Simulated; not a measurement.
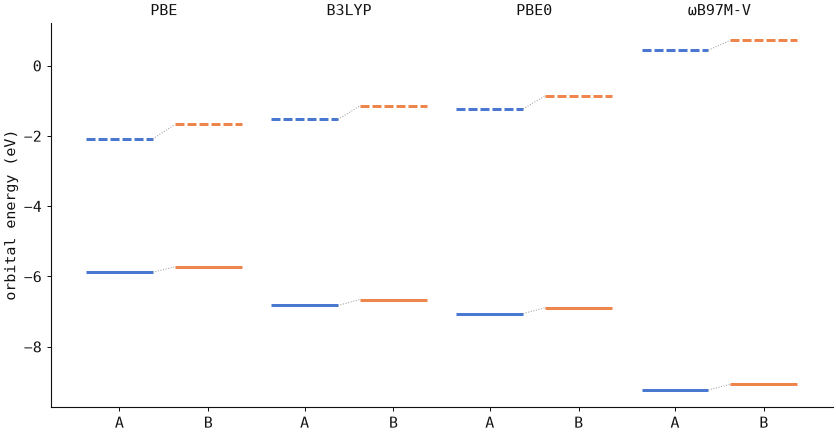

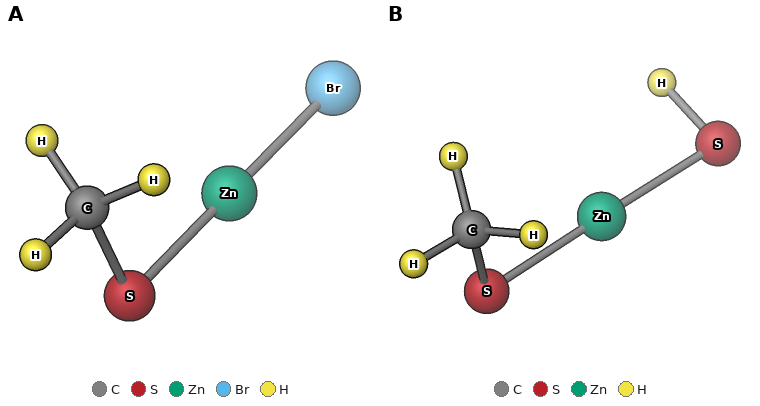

One change: A, CH₃BrSZn (SMILES C[S][Zn][Br]), becomes B, CH₄S₂Zn (SMILES C[S][Zn][SH]). Br on Zn is replaced by SH. HOMO (solid) and LUMO (dashed) computed in def2-TZVPP at PBE0-D4/def2-TZVP geometries, both minima by their frequencies, gas phase. Empty levels above zero depend strongly on the basis.

Question: What does the change do to HOMO and LUMO?

Answer: PBE: the HOMO rises by 0.15 eV, the LUMO rises by 0.41 eV, and the separation goes from 3.80 to 4.05 eV. B3LYP: the HOMO rises by 0.17 eV, the LUMO rises by 0.39 eV, and the separation goes from 5.30 to 5.52 eV. PBE0: the HOMO rises by 0.17 eV, the LUMO rises by 0.38 eV, and the separation goes from 5.82 to 6.03 eV. ωB97M-V: the HOMO rises by 0.16 eV, the LUMO rises by 0.28 eV, and the separation goes from 9.67 to 9.79 eV.

Question: Do the functionals agree on the effect?

Answer: They agree on the direction for both levels; the HOMO shift lies between 0.15 and 0.17 eV and the LUMO shift between 0.28 and 0.41 eV, while the separations themselves differ by up to 5.9 eV between functionals.

Note: one conformer of each flexible molecule.
